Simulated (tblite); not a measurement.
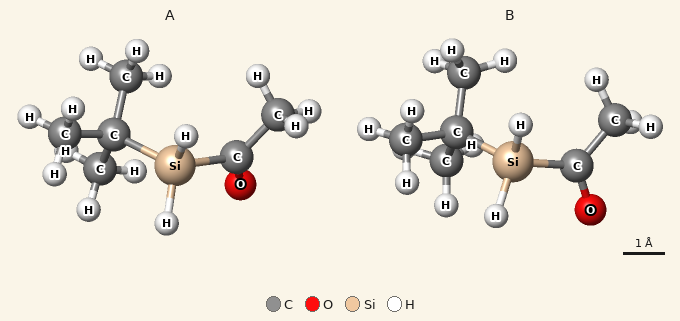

Two geometries of C$_{6}$H$_{14}$OSi, drawn at one scale. One is the start of a relaxation, the other its converged end. A ball-and-stick model, seen at a tilt.

The calculation used tblite 0.8.0, GFN2-xTB geometry optimisation, gas phase. 

### Which of the two is the end point?

Structure A is the relaxed one. After 159 geometry steps the energy has fallen by 72.2 kJ/mol. The largest move after the best rigid fit is that of the O atom, 1.07 Å. By element the largest moves are O 1.07 Å, H 0.74 Å, C 0.38 Å, Si 0.13 Å. Near-neighbour distances that change, for instance: C–Si 1.822 → 1.926 Å, C–Si 1.855 → 1.921 Å, H–Si 1.502 → 1.463 Å, C–H 1.129 → 1.090 Å. Bond angles that change, for instance: C–C–Si 124.9° → 117.7°, C–C–H 104.2° → 110.9°, C–Si–C 113.5° → 106.9°. Among other motions, groups turn about C–C by about 40°, C–Si by about 25°, C–C by about 20°.
